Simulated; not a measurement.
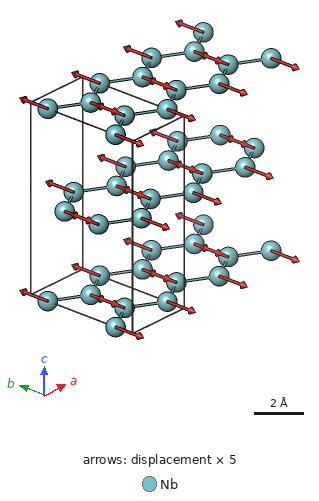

A relaxation of crystalline Nb (built on the C_69 type) (coarse preliminary run). The starting structure is drawn; red arrows show the displacements (the part carried along by the change of the cell is left out), magnified 5 times.

Style: ball-and-stick. Shown: the conventional cell (4 times the calculation's cell), repeated 3 × 1 × 1 with one cell outlined, from a free direction. Lengths and directions refer to the drawn axes.

Case: C type (Fmmm, No. 69).

Theory: DFT PBE, scalar-relativistic, plane waves, PAW. (plane-wave cutoff 420 eV; k-point mesh 6 × 6 × 6; occupations gaussian; smearing width 0.1 eV; no spin polarisation; cell and atoms relaxed; force threshold 0.04 eV/Å; at most 70 steps)

> What happened in the run?

The largest moves relative to the cell, 0.31 Å, are those of Nb atoms. Cell: a 3.217 → 3.213 Å (−0.1 %), b 5.571 → 10.210 Å (+83.3 %), c 8.770 → 4.632 Å (−47.2 %). Volume −3.3 %. Among the contacts that change: Nb–Nb 3.217 → 5.352 Å, Nb–Nb 4.670 → 2.819 Å, Nb–Nb 1.857 → 2.831 Å, Nb–Nb 1.857 → 2.774 Å. New bonds form: Nb–Nb (4.67 → 2.82 Å). Among the angles between lasting bonds that change: Nb–Nb–Nb 120.0° → 69.2°, Nb–Nb–Nb 120.0° → 145.4°. The space group stays Fmmm (No. 69). After 24 accepted moves (28 points after the start) the energy has fallen by 8584 meV per atom. The largest force component goes from 0.026 to 0.01 eV/Å. Pressure: 166.97 GPa at the start and −0.06 GPa at the end. The line search rejected the trial step at point 15 of the run. At 3 points the geometry stayed and the basis and grid were re-selected for the new cell (energy shift of 361 meV per atom at most each time).

Run time: the PBE cell relaxation behind this (2 atoms in its input) took 54 s on one thread (processor not recorded). The program was a development build.
